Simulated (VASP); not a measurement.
# XPS shifts in Os3W2, part 2 of 3

Which atoms of Os3W2 bind their core electrons more tightly, and does the hole change the order?

VASP 6.6.1, plane waves and PAW; the level of theory is named at each step.

So far: The starting structure; Relaxation.

## Step 2: Relaxation (continued)

Level of this step: LDA; plane waves and PAW (Os, W) (VASP).

Step by step:

```
step  energy less that of the first step (eV)  largest force (eV/Å)
   1                                   0.0000                1.6860
   2                                  -0.5693                0.5829
   3                                  -0.6236                0.0587
   4                                  -0.6234                0.0655
   5                                  -0.6248                0.0613
   6                                  -0.6253                0.0773
   7                                  -0.6261                0.0662
   8                                  -0.6277                0.0209
```

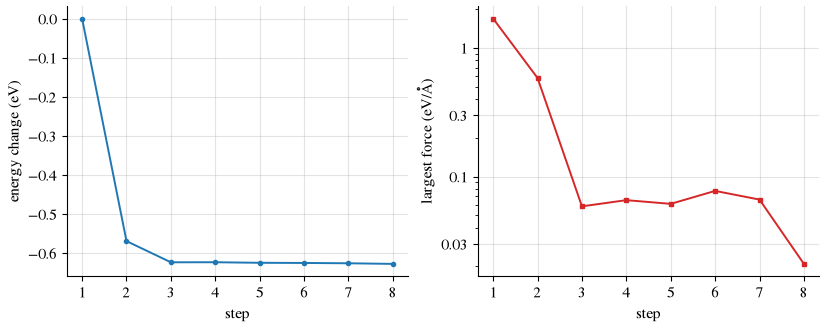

Energy and largest force along the relaxation.

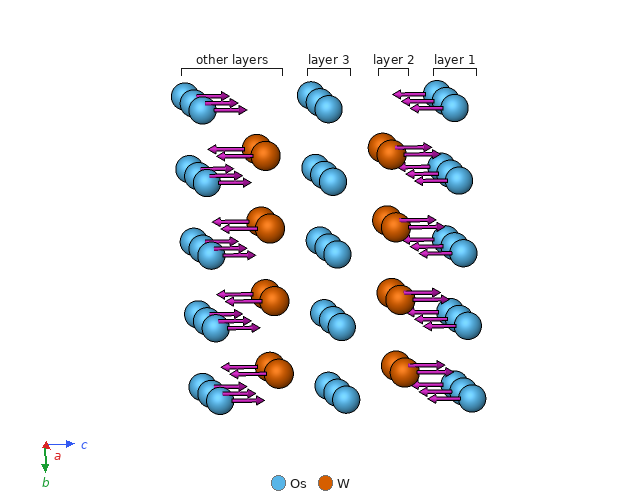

Displacements in the relaxation, exaggerated; the longest in the cell stands for 0.06 Å. 1×2×1 cells are drawn. Some periodic images of atoms are drawn too.

The atoms that moved most (Å):

```
atom     dx     dy      dz  length
 W20  0.000  0.000  -0.055   0.055
 W19  0.000  0.000  -0.055   0.055
 W18  0.000  0.000  -0.055   0.055
 W17  0.000  0.000  -0.055   0.055
 W13  0.000  0.000   0.055   0.055
 W14  0.000  0.000   0.055   0.055
 W15  0.000  0.000   0.055   0.055
 W16  0.000  0.000   0.055   0.055
```

Final coordinates:

```
Os W
1.0
     5.50000    0.00000    0.00000
     2.75000    4.76314    0.00000
     0.00000    0.00000   22.70000
Os W
12 8
Direct
  0.00000 0.00000 0.68944
  0.50000 0.00000 0.68944
  0.00000 0.50000 0.68944
  0.50000 0.50000 0.68944
  0.00000 0.00000 0.50000
  0.50000 0.00000 0.50000
  0.00000 0.50000 0.50000
  0.50000 0.50000 0.50000
  0.00000 0.00000 0.31056
  0.50000 0.00000 0.31056
  0.00000 0.50000 0.31056
  0.50000 0.50000 0.31056
  0.83333 0.33333 0.59825
  0.33333 0.33333 0.59825
  0.83333 0.83333 0.59825
  0.33333 0.83333 0.59825
  0.83333 0.33333 0.40175
  0.33333 0.33333 0.40175
  0.83333 0.83333 0.40175
  0.33333 0.83333 0.40175
```

This step gave:

- free energy (TOTEN): -255.3276 eV
- energy at zero smearing: -255.2668 eV
- Fermi energy: 1.332 eV

The forces on the free atoms are under 0.05 eV/Å.

## Step 3: Initial state

The cell without a hole gives, with ICORELEVEL = 1, the Kohn-Sham core levels of the initial state.

INCAR reads:

```
SYSTEM = Os3W2
PREC = Normal
ENCUT = 330
EDIFF = 1E-05
NELM = 120
ISMEAR = 0
SIGMA = 0.1
LREAL = Auto
ALGO = Fast
GGA = CA
NBANDS = 92
LASPH = .TRUE.
LORBIT = 11
LWAVE = .FALSE.
LCHARG = .FALSE.
KPAR = 2
NCORE = 4
ICORELEVEL = 1
ISIF = 0
LVHAR = .TRUE.
```

POSCAR reads:

```
Os3W2
1.0
    5.5000000000      0.0000000000      0.0000000000
    2.7500000000      4.7631397208      0.0000000000
    0.0000000000      0.0000000000     22.7000000000
Os W
12 8
Direct
    0.0000000000      0.0000000000      0.6894395931
    0.5000000000      0.0000000000      0.6894395931
    0.0000000000      0.5000000000      0.6894395931
    0.5000000000      0.5000000000      0.6894395931
    0.0000000000      0.0000000000      0.5000000000
    0.5000000000      0.0000000000      0.5000000000
    0.0000000000      0.5000000000      0.5000000000
    0.5000000000      0.5000000000      0.5000000000
    0.0000000000      0.0000000000      0.3105604069
    0.5000000000      0.0000000000      0.3105604069
    0.0000000000      0.5000000000      0.3105604069
    0.5000000000      0.5000000000      0.3105604069
    0.8333333330      0.3333333330      0.5982527422
    0.3333333330      0.3333333330      0.5982527422
    0.8333333330      0.8333333330      0.5982527422
    0.3333333330      0.8333333330      0.5982527422
    0.8333333330      0.3333333330      0.4017472578
    0.3333333330      0.3333333330      0.4017472578
    0.8333333330      0.8333333330      0.4017472578
    0.3333333330      0.8333333330      0.4017472578
```

KPOINTS reads:

```
Automatic mesh
0
Gamma
4 4 1
0 0 0
```

The projector-augmented-wave data sets are Os and W (PBE family, release 64).

Run with:

```bash
mpirun -np 8 vasp_std
```

Log:

```text
[banner, memory and clock lines left out]
running    8 mpi-ranks, on    1 nodes
 distrk:  each k-point on    4 cores,    2 groups
 distr:  one band on    4 cores,    1 groups

 POSCAR found type information on POSCAR OsW
 POSCAR found :  2 types and      20 ions
 [... a notice as in an earlier step ...]

 LDA part: xc-table for (Slater(with rela. corr.)+CA(PZ))
 , standard interpolation
 POSCAR, INCAR and KPOINTS ok, starting setup
 FFT: planning ... GRIDC
 FFT: planning ... GRID_SOFT
 FFT: planning ... GRID
 WAVECAR not read
 entering main loop
       N       E                     dE             d eps       ncg     rms          rms(c)
DAV:   1     0.701132551184E+03    0.70113E+03   -0.48313E+04   736   0.942E+02
DAV:   2    -0.180917932308E+03   -0.88205E+03   -0.81904E+03   904   0.332E+02
DAV:   3    -0.268461451935E+03   -0.87544E+02   -0.80696E+02   944   0.908E+01
DAV:   4    -0.274202162819E+03   -0.57407E+01   -0.56397E+01  1056   0.215E+01
DAV:   5    -0.274426826363E+03   -0.22466E+00   -0.22343E+00  1196   0.384E+00    0.957E+01
RMM:   6    -0.274178121793E+03    0.24870E+00   -0.11513E+02   908   0.250E+01    0.456E+01
RMM:   7    -0.343306204155E+03   -0.69128E+02   -0.33236E+02  1127   0.371E+01    0.506E+01
RMM:   8    -0.258731776587E+03    0.84574E+02   -0.13241E+02   966   0.277E+01    0.151E+01
RMM:   9    -0.254886870346E+03    0.38449E+01   -0.25165E+01   887   0.135E+01    0.651E+00
RMM:  10    -0.255500304882E+03   -0.61343E+00   -0.66795E+00  1071   0.553E+00    0.433E+00
RMM:  11    -0.255489368634E+03    0.10936E-01   -0.63590E-01  1043   0.187E+00    0.393E+00
RMM:  12    -0.255391111996E+03    0.98257E-01   -0.12671E-01   977   0.885E-01    0.339E+00
RMM:  13    -0.255412754100E+03   -0.21642E-01   -0.96153E-01  1242   0.195E+00    0.248E+00
RMM:  14    -0.255380501944E+03    0.32252E-01   -0.37988E-02   915   0.539E-01    0.172E+00
RMM:  15    -0.255333873155E+03    0.46629E-01   -0.69398E-02   930   0.569E-01    0.858E-01
RMM:  16    -0.255327193549E+03    0.66796E-02   -0.33773E-02   949   0.359E-01    0.437E-01
RMM:  17    -0.255326086222E+03    0.11073E-02   -0.23424E-02  1091   0.287E-01    0.276E-01
RMM:  18    -0.255326439645E+03   -0.35342E-03   -0.17070E-03   856   0.127E-01    0.113E-01
RMM:  19    -0.255327939334E+03   -0.14997E-02   -0.64987E-03  1096   0.184E-01    0.224E-01
RMM:  20    -0.255326883908E+03    0.10554E-02   -0.12245E-03   861   0.107E-01    0.106E-01
RMM:  21    -0.255327059539E+03   -0.17563E-03   -0.61819E-04   928   0.504E-02    0.475E-02
RMM:  22    -0.255327126191E+03   -0.66652E-04   -0.59257E-04  1020   0.496E-02    0.457E-02
RMM:  23    -0.255327286718E+03   -0.16053E-03   -0.62026E-05   750   0.276E-02    0.276E-02
RMM:  24    -0.255327477324E+03   -0.19061E-03   -0.36904E-05   624   0.144E-02    0.116E-02
RMM:  25    -0.255327539988E+03   -0.62664E-04   -0.14110E-05   530   0.912E-03    0.145E-02
RMM:  26    -0.255327572336E+03   -0.32348E-04   -0.24487E-05   519   0.123E-02    0.115E-02
RMM:  27    -0.255327602821E+03   -0.30485E-04   -0.71848E-06   487   0.125E-02    0.814E-03
RMM:  28    -0.255327616872E+03   -0.14052E-04   -0.25570E-06   439   0.483E-03    0.571E-03
RMM:  29    -0.255327622723E+03   -0.58507E-05   -0.23605E-06   445   0.544E-03
   1 F= -.25532762E+03 E0= -.25526680E+03  d E =-.121637E+00
```

The job ended after 22 s (8 MPI ranks of Intel Xeon 6975P-C (Granite Rapids), shared host; peak memory 1.2 GiB).

Parts of OUTCAR (step 3):

```text
The static configuration has the point symmetry D_3h.

 Found      4 irreducible k-points:

   NELECT =     144.0000    total number of electrons

 the core state eigenenergies are
   1-  1s -73839.8320  2s -12852.3839  2p -11187.4888  3s  -2985.7001  3p  -2497.0820
       3d  -1952.1755  4s   -624.5350  4p   -464.3156  4d   -265.6401  4f    -44.8857
       5s    -84.1865  5p    -43.5370
   2-  1s -73839.8320  2s -12852.3839  2p -11187.4888  3s  -2985.7001  3p  -2497.0820
       3d  -1952.1755  4s   -624.5350  4p   -464.3156  4d   -265.6401  4f    -44.8857
       5s    -84.1865  5p    -43.5370
   3-  1s -73839.8320  2s -12852.3839  2p -11187.4888  3s  -2985.7001  3p  -2497.0820
       3d  -1952.1755  4s   -624.5350  4p   -464.3156  4d   -265.6401  4f    -44.8857
       5s    -84.1865  5p    -43.5370
   4-  1s -73839.8320  2s -12852.3839  2p -11187.4888  3s  -2985.7001  3p  -2497.0820
       3d  -1952.1755  4s   -624.5350  4p   -464.3156  4d   -265.6401  4f    -44.8857
       5s    -84.1865  5p    -43.5370
   5-  1s -73839.9308  2s -12852.5184  2p -11187.6203  3s  -2985.8432  3p  -2497.2249
       3d  -1952.3194  4s   -624.6906  4p   -464.4726  4d   -265.7995  4f    -45.0494
       5s    -84.3762  5p    -43.7349
   6-  1s -73839.9308  2s -12852.5184  2p -11187.6203  3s  -2985.8432  3p  -2497.2249
       3d  -1952.3194  4s   -624.6906  4p   -464.4726  4d   -265.7995  4f    -45.0494
       5s    -84.3762  5p    -43.7349
   7-  1s -73839.9308  2s -12852.5184  2p -11187.6203  3s  -2985.8432  3p  -2497.2249
       3d  -1952.3194  4s   -624.6906  4p   -464.4726  4d   -265.7995  4f    -45.0494
       5s    -84.3762  5p    -43.7349
   8-  1s -73839.9308  2s -12852.5184  2p -11187.6203  3s  -2985.8432  3p  -2497.2249
       3d  -1952.3194  4s   -624.6906  4p   -464.4726  4d   -265.7995  4f    -45.0494
       5s    -84.3762  5p    -43.7349
   9-  1s -73839.8320  2s -12852.3839  2p -11187.4888  3s  -2985.7001  3p  -2497.0820
       3d  -1952.1755  4s   -624.5350  4p   -464.3156  4d   -265.6401  4f    -44.8857
       5s    -84.1865  5p    -43.5370
  10-  1s -73839.8320  2s -12852.3839  2p -11187.4888  3s  -2985.7001  3p  -2497.0820
       3d  -1952.1755  4s   -624.5350  4p   -464.3156  4d   -265.6401  4f    -44.8857
       5s    -84.1865  5p    -43.5370
  11-  1s -73839.8320  2s -12852.3839  2p -11187.4888  3s  -2985.7001  3p  -2497.0820
       3d  -1952.1755  4s   -624.5350  4p   -464.3156  4d   -265.6401  4f    -44.8857
       5s    -84.1865  5p    -43.5370
  12-  1s -73839.8320  2s -12852.3839  2p -11187.4888  3s  -2985.7001  3p  -2497.0820
       3d  -1952.1755  4s   -624.5350  4p   -464.3156  4d   -265.6401  4f    -44.8857
       5s    -84.1865  5p    -43.5370
  13-  1s -69460.2386  2s -11981.0880  2p -10474.6731  3s  -2753.8532  3p  -2307.9650
       3d  -1795.9204  4s   -562.4066  4p   -416.1975  4d   -231.0831  4f    -26.0030
       5s    -71.8135  5p    -36.1207
[...]
3d  -1795.9204  4s   -562.4066  4p   -416.1975  4d   -231.0831  4f    -26.0030
       5s    -71.8135  5p    -36.1207

 E-fermi :   1.3323

 k-point     1 :       0.0000    0.0000    0.0000
  band No.  band energies     occupation
    ...
     60       1.0480      1.99994
     61       1.0480      1.99994
     62       1.1791      1.96975
     63       1.1791      1.96975
     64       1.1791      1.96975
     65       1.4564      0.07934
     66       1.4564      0.07934
     67       1.4564      0.07934
     68       1.5560      0.00156
     69       1.5560      0.00156
    ...

 k-point     2 :       0.2500    0.0000    0.0000
  band No.  band energies     occupation
    ...
     68       1.1019      1.99888
     69       1.1086      1.99844
     70       1.1086      1.99844
     71       1.2110      1.91377
     72       1.2787      1.55211
     73       1.3931      0.38973
     74       1.6198      0.00005
     75       1.8233      0.00000
     76       1.8233      0.00000
     77       2.1952      0.00000
    ...

 POSITION                                       TOTAL-FORCE (eV/Angst)
 -----------------------------------------------------------------------------------
      0.00000      0.00000     15.65028         0.000000     -0.000000     -0.023750
      2.75000      0.00000     15.65028         0.000000     -0.000000     -0.023750
      1.37500      2.38157     15.65028         0.000000     -0.000000     -0.023750
      4.12500      2.38157     15.65028         0.000000      0.000000     -0.023750
      0.00000      0.00000     11.35000        -0.000000     -0.000000     -0.000000
      2.75000      0.00000     11.35000        -0.000000     -0.000000     -0.000000
      1.37500      2.38157     11.35000         0.000000     -0.000000     -0.000000
      4.12500      2.38157     11.35000         0.000000     -0.000000     -0.000000
      0.00000      0.00000      7.04972        -0.000000      0.000000      0.023750
      2.75000      0.00000      7.04972        -0.000000      0.000000      0.023750
      1.37500      2.38157      7.04972         0.000000      0.000000      0.023750
      4.12500      2.38157      7.04972        -0.000000      0.000000      0.023750
      5.50000      1.58771     13.58034        -0.000000     -0.000000      0.017401
      2.75000      1.58771     13.58034        -0.000000      0.000000      0.017401
      6.87500      3.96928     13.58034        -0.000000      0.000000      0.017401
      4.12500      3.96928     13.58034        -0.000000      0.000000      0.017401
      5.50000      1.58771      9.11966        -0.000000     -0.000000     -0.017401
      2.75000      1.58771      9.11966         0.000000      0.000000     -0.017401
      6.87500      3.96928      9.11966        -0.000000     -0.000000     -0.017401
      4.12500      3.96928      9.11966         0.000000     -0.000000     -0.017401
 -----------------------------------------------------------------------------------
    total drift:                               -0.000001     -0.000000      0.000000

  FREE ENERGIE OF THE ION-ELECTRON SYSTEM (eV)
  ---------------------------------------------------
  free  energy   TOTEN  =      -255.3276227228 eV

  energy  without entropy=     -255.2059859704  energy(sigma->0) =     -255.26680435

 total charge
# of ion       s       p       d       tot
------------------------------------------
    1        0.683   0.571   6.119   7.373
    2        0.683   0.571   6.119   7.373
    3        0.683   0.571   6.119   7.373
    4        0.683   0.571   6.119   7.373
    5        0.677   0.739   6.136   7.551
    6        0.677   0.739   6.136   7.551
    7        0.677   0.739   6.136   7.551
    8        0.677   0.739   6.136   7.551
    9        0.683   0.571   6.119   7.373
   10        0.683   0.571   6.119   7.373
   11        0.683   0.571   6.119   7.373
   12        0.683   0.571   6.119   7.373
   13        0.710   0.751   4.470   5.931
   14        0.710   0.751   4.470   5.931
   15        0.710   0.751   4.470   5.931
   16        0.710   0.751   4.470   5.931
   17        0.710   0.751   4.470   5.931
   18        0.710   0.751   4.470   5.931
   19        0.710   0.751   4.470   5.931
   20        0.710   0.751   4.470   5.931
--------------------------------------------------
tot         13.847  13.535 109.260 136.642

[... 7 parts as in an earlier step ...]

[... 3 further parts left out ...]
```

These are scalar-relativistic Kohn-Sham levels of the ground state, with no core hole, so they are not binding energies.

The two shallowest core shells; atoms whose shallowest level rounds to another's at 0.01 eV are left out. Core levels, by row:

```
atom  shell  level below the Fermi level (eV)
 Os1     4f                             46.22
 Os1     5p                             44.87
 Os5     4f                             46.38
 Os5     5p                             45.07
 W13     5p                             37.45
 W13     4f                             27.34
```

[end of part 2 of 3]

[Lines on the potential files, build, host, timing and source positions are cut from VASP's logs without a mark.]

[Logs are printed without paths, hosts, clocks, repeated set-up lines and the standing remarks that a program may print on its own settings, such as how far it seeks lower states.]

[Hosts, paths, dates, database ids (printed as entryN), source tags and the programs' standing remarks are cut or masked in the printed files.]
